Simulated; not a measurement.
**Geometry relaxation, with input and output: SiOF2**

- system: SiOF2
- method: B3LYP/def2-SVP, RKS

Figures and captions count atoms from 1; the log counts them from 0 in places.

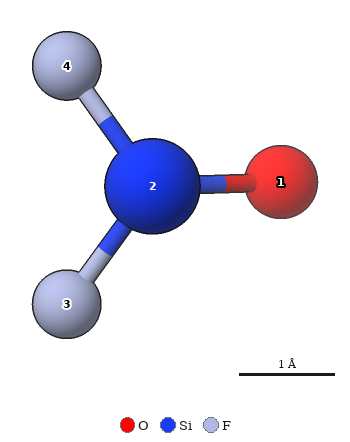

The structure as given in the input (ball-and-stick view, seen at a tilt; atoms are numbered from 1 in the order of the input). Bond lengths as drawn: F–Si 1.57 Å and O–Si 1.64 Å.

### Input
```yaml
crystal:
  periodic: [false, false, false]
  atoms:
    - symbol: O
      position_ang: [-0.173100, 0.048700, 1.622400]
    - symbol: Si
      position_ang: [0.071000, -0.092200, 0.005600]
    - symbol: F
      position_ang: [-0.374600, -1.493300, -0.542700]
    - symbol: F
      position_ang: [1.581700, 0.074400, -0.383900]
basis:
  gaussian: {orbitals: def2-SVP}
hamiltonian: {xc: {name: B3LYP}}
relax: {}
```

Launched with:
```bash
dft run input.yaml --threads 1 --pin off --max-ram 3480MiB --events-out events.jsonl --progress --plain --runs-dir runs
```

### The program's output
```
The last accepted step is kept in runs//last_step.txt (removed where the run ends without a failure and the disk answers)
Functional definition: B3LYP
  name "B3LYP"
  parameter a0 = 0.2
  parameter ax = 0.72
  parameter ac = 0.81
  exchange = (1 - a0 - ax)*slater_x + ax*b88_x + a0*exact_x
  correlation = (1 - ac)*vwn_rpa_c + ac*lyp_c
585 factors; integrals over basis functions are off by at most 5.0e-4 eV
mean field evaluation 1: about -15340.3621 eV, gradient 7.4e1 eV
mean field evaluation 2: about -15230.6914 eV, gradient 2.0e2 eV
mean field evaluation 4: about -15349.2773 eV, gradient 3.5e1 eV
mean field evaluation 8: about -15351.5021 eV, gradient 1.1e-1 eV
mean field evaluation 16: about -15351.5021 eV, gradient 1.6e-5 eV
mean field -15351.50209821 eV, -564.1572964873 hartree, gradient 1.6e-5 eV, S^2 0.000000; 0 other end points of the search recorded, 0 dependent functions left out
the calculation of the forces begins
reference -15351.50226174 eV, -564.1573024970 hartree; 20, 20 occupied and 40, 40 virtual orbitals, 585 factors
relax step   1: F+E_penalty+E_count = -15351.50209821 eV  Δ(F+E_penalty+E_count) = +0.000e0 eV  max|allowed force component| = 6.896e0 eV/Å  Δτ_max = 0.0000 Å  (26 SCF iters, accepted)
these checks for a lower state are left out or cut short: starts, cluster_reference, orbital_swaps, neighbouring_geometries, increment
585 factors; integrals over basis functions are off by at most 3.9e-4 eV
mean field -15352.33266325 eV, -564.1878191895 hartree, gradient 8.6e-5 eV, S^2 0.000000; 0 other end points of the search recorded, 0 dependent functions left out
the calculation of the forces begins
reference -15352.33282404 eV, -564.1878250985 hartree; 20, 20 occupied and 40, 40 virtual orbitals, 585 factors
relax step   2: F+E_penalty+E_count = -15352.33266325 eV  Δ(F+E_penalty+E_count) = -8.306e-1 eV  max|allowed force component| = 4.943e0 eV/Å  Δτ_max = 0.1526 Å  (30 SCF iters, accepted)
these checks for a lower state are left out or cut short: starts, cluster_reference, orbital_swaps, neighbouring_geometries, increment
585 factors; integrals over basis functions are off by at most 2.6e-4 eV
mean field -15352.87013626 eV, -564.2075709584 hartree, gradient 4.9e-5 eV, S^2 0.000000; 0 other end points of the search recorded, 0 dependent functions left out
the calculation of the forces begins
reference -15352.87029370 eV, -564.2075767441 hartree; 20, 20 occupied and 40, 40 virtual orbitals, 585 factors
relax step   3: F+E_penalty+E_count = -15352.87013626 eV  Δ(F+E_penalty+E_count) = -5.375e-1 eV  max|allowed force component| = 1.023e0 eV/Å  Δτ_max = 0.2000 Å  (28 SCF iters, accepted)
these checks for a lower state are left out or cut short: starts, cluster_reference, orbital_swaps, neighbouring_geometries, increment
585 factors; integrals over basis functions are off by at most 2.4e-4 eV
mean field evaluation 32: about -15352.9167 eV, gradient 5.3e-4 eV
mean field -15352.91673162 eV, -564.2092833064 hartree, gradient 2.6e-5 eV, S^2 0.000000; 0 other end points of the search recorded, 0 dependent functions left out
the calculation of the forces begins
reference -15352.91688858 eV, -564.2092890743 hartree; 20, 20 occupied and 40, 40 virtual orbitals, 585 factors
relax step   4: F+E_penalty+E_count = -15352.91673162 eV  Δ(F+E_penalty+E_count) = -4.660e-2 eV  max|allowed force component| = 4.213e-1 eV/Å  Δτ_max = 0.0784 Å  (27 SCF iters, accepted)
these checks for a lower state are left out or cut short: starts, cluster_reference, orbital_swaps, neighbouring_geometries, increment
585 factors; integrals over basis functions are off by at most 2.5e-4 eV
mean field -15352.92271568 eV, -564.2095032165 hartree, gradient 1.3e-5 eV, S^2 0.000000; 0 other end points of the search recorded, 0 dependent functions left out
the calculation of the forces begins
reference -15352.92287211 eV, -564.2095089650 hartree; 20, 20 occupied and 40, 40 virtual orbitals, 585 factors
relax step   5: F+E_penalty+E_count = -15352.92271568 eV  Δ(F+E_penalty+E_count) = -5.984e-3 eV  max|allowed force component| = 2.006e-2 eV/Å  Δτ_max = 0.0226 Å  (24 SCF iters, accepted)
these checks for a lower state are left out or cut short: starts, cluster_reference, orbital_swaps, neighbouring_geometries, increment
585 factors; integrals over basis functions are off by at most 2.5e-4 eV
mean field -15352.92273389 eV, -564.2095038856 hartree, gradient 8.0e-5 eV, S^2 0.000000; 0 other end points of the search recorded, 0 dependent functions left out
the calculation of the forces begins
reference -15352.92289034 eV, -564.2095096351 hartree; 20, 20 occupied and 40, 40 virtual orbitals, 585 factors
relax step   6: F+E_penalty+E_count = -15352.92273389 eV  Δ(F+E_penalty+E_count) = -1.821e-5 eV  max|allowed force component| = 2.779e-3 eV/Å  Δτ_max = 0.0017 Å  (18 SCF iters, accepted)
```

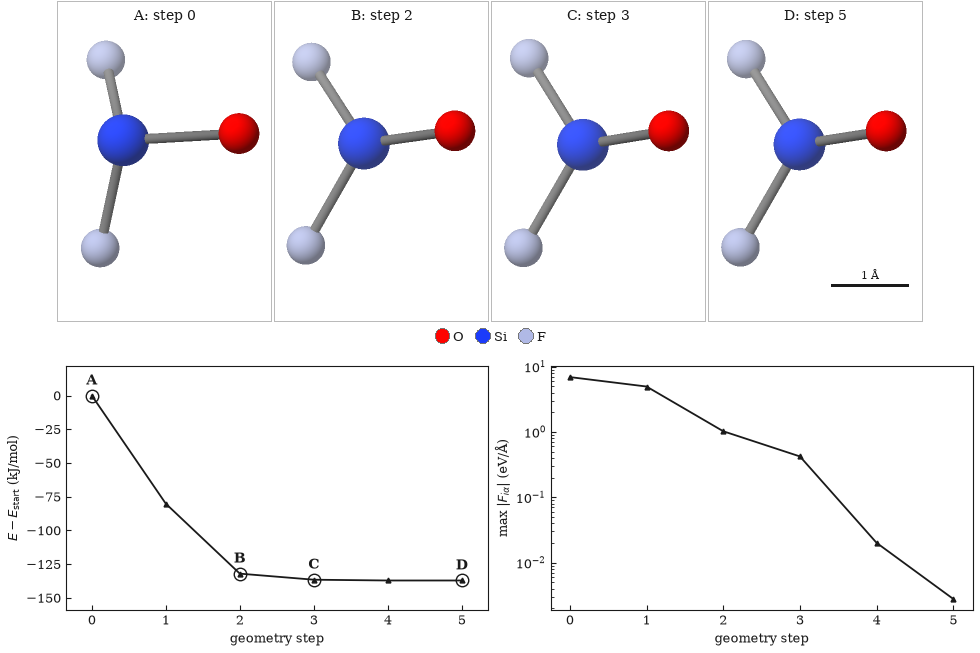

Frames of the relaxation (ball-and-stick view, seen at a tilt) above the curves, on which the letters mark them (the first geometry is step 0 here and step 1 in the log).

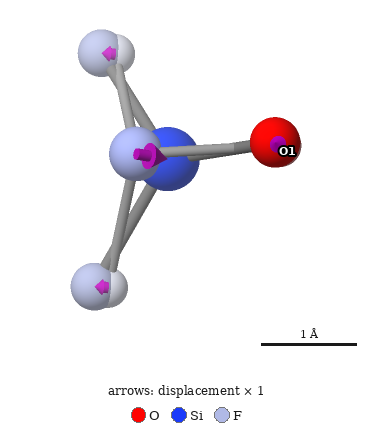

Start (faint) and end (solid) with the displacements as pink arrows, at true length (ball-and-stick view, seen at a tilt). The two geometries are laid on each other by the best rigid fit. Over 5 geometry steps the energy falls by 137.1 kJ/mol. Largest force component: 6.9 eV/Å at the start, 0.0028 eV/Å at the end. Si2 moves most after the best rigid fit: 0.40 Å. Largest moves by element: Si 0.40 Å, O 0.16 Å, F 0.14 Å. Among the contacts that change: O1–Si2 1.641 → 1.517 Å, Si2–F3 1.569 → 1.596 Å. Among the angles that change: O1–Si2–F3 112.3° → 128.1°, F3–Si2–F4 106.3° → 103.9°. (Atoms are counted from 1 in the order of the input.)

```
585 factors; integrals over basis functions are off by at most 2.5e-4 eV
mean field -15352.92273389 eV, -564.2095038856 hartree, gradient 8.0e-5 eV, S^2 0.000000; 1 other end points of the search recorded, 0 dependent functions left out
the calculation of the forces begins
reference -15352.92289034 eV, -564.2095096351 hartree; 20, 20 occupied and 40, 40 virtual orbitals, 585 factors
Total energy: -15352.92289034 eV, -564.2095096351 hartree
Atom 0 at    -0.274976     0.177100     1.609444 Å, force     0.000979    -0.001184    -0.000394 eV/Å
Atom 1 at     0.238316    -0.328304     0.274542 Å, force    -0.002221     0.002779     0.000367 eV/Å
Atom 2 at    -0.407615    -1.439651    -0.670673 Å, force     0.000589    -0.000829     0.000003 eV/Å
Atom 3 at     1.549275     0.128455    -0.511912 Å, force     0.000653    -0.000766     0.000024 eV/Å
Dipole moment:     0.136729    -0.134692    -0.354971 e Å
```

### Trajectory as extended XYZ (Å, eV, eV/Å), 6 frames, from step=1 to step=6
```
4
Properties=species:S:1:pos:R:3:forces:R:3 step=1 energy=-15351.50210
O    -0.1731    0.0487    1.6224   -0.3670   0.8397  -3.7706
Si    0.0710   -0.0922    0.0056    0.0395  -0.7577   6.8961
F    -0.3746   -1.4933   -0.5427   -0.7988  -0.8096  -1.6394
F     1.5817    0.0744   -0.3839    1.1264   0.7277  -1.4861
4
Properties=species:S:1:pos:R:3:forces:R:3 step=2 energy=-15352.33266
O    -0.2221    0.1076    1.6444    0.2595   0.0366  -3.5658
Si    0.1369   -0.1848    0.1074    0.1320  -0.6699   4.9435
F    -0.4166   -1.5033   -0.6073   -0.0594   0.4272  -0.6767
F     1.6068    0.1181   -0.4431   -0.3322   0.2062  -0.7009
4
Properties=species:S:1:pos:R:3:forces:R:3 step=3 energy=-15352.87014
O    -0.2761    0.1742    1.6523    0.2031  -0.1500  -1.0233
Si    0.2029   -0.2835    0.2683    0.2671  -0.3838   0.4950
F    -0.3642   -1.4404   -0.6869   -0.2962   0.2181   0.2593
F     1.5424    0.0874   -0.5322   -0.1740   0.3158   0.2690
4
Properties=species:S:1:pos:R:3:forces:R:3 step=4 energy=-15352.91673
O    -0.2781    0.1815    1.6042    0.1870  -0.2009  -0.3207
Si    0.2514   -0.3447    0.2752   -0.3147   0.3500   0.4213
F    -0.4203   -1.4398   -0.6690    0.0937  -0.0506  -0.0479
F     1.5520    0.1406   -0.5090    0.0340  -0.0985  -0.0528
4
Properties=species:S:1:pos:R:3:forces:R:3 step=5 energy=-15352.92272
O    -0.2746    0.1767    1.6098   -0.0085   0.0095   0.0108
Si    0.2373   -0.3270    0.2740    0.0175  -0.0201  -0.0168
F    -0.4072   -1.4400   -0.6706   -0.0010   0.0081   0.0033
F     1.5495    0.1280   -0.5118   -0.0080   0.0025   0.0027
4
Properties=species:S:1:pos:R:3:forces:R:3 step=6 energy=-15352.92273
O    -0.2750    0.1771    1.6094    0.0010  -0.0012  -0.0004
Si    0.2383   -0.3283    0.2745   -0.0022   0.0028   0.0004
F    -0.4076   -1.4397   -0.6707    0.0006  -0.0008   0.0000
F     1.5493    0.1285   -0.5119    0.0007  -0.0008   0.0000
```

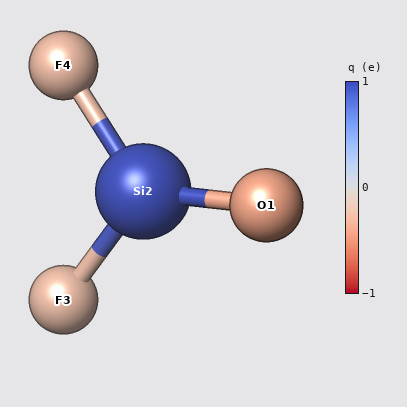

Mulliken charges, as the colour of each atom (ball-and-stick view, seen at a tilt; atoms are numbered from 1 in the order of the input). By element: O −0.41, Si +1.00 and F −0.29 e.

### Results in brief

- outcome: converged
- total energy: −564.209510 hartree
- basis functions: 60
- largest force: 0.004 eV/Å
- SCF solution under orbital rotations: stable
- dipole moment: 1.94 D
- hardware: 1 thread of Arm Neoverse V1, 24 GiB of memory available, shared host
- wall time: 9.6 s
- peak memory: 0.11 GiB
